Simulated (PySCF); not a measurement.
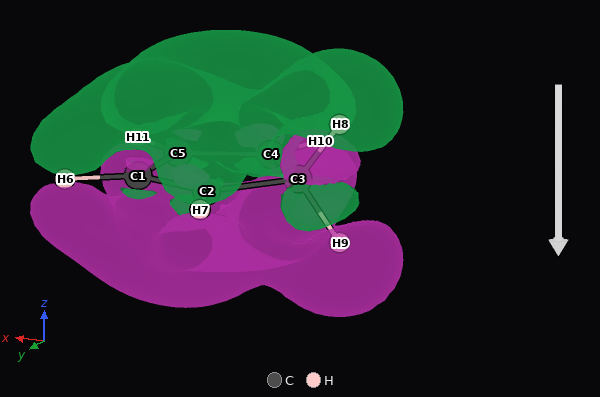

Figure 1: C5H6, SMILES `C1=CCC=C1`. Change of the electron density in a uniform field of 0.21 V/Å along −z (arrow), surfaces at ±0.0008 e/Å³ (green: gain, purple: loss).

Computed with PySCF, PBE/def2-SVPD, geometry: GFN2-xTB. No frequency check shows the geometry to be a minimum.

The field was applied in both directions; the picture shows the one opposite to the script's first.

How large is the response?

The induced dipole is 0.41 D (along the field); α along this axis, from the fields in both directions, is 40 bohr³ (5.9 Å³).

The PySCF run behind this (11 atoms in its input) took 44 s of wall time on one thread of Arm Neoverse V1. The host was shared with other jobs.
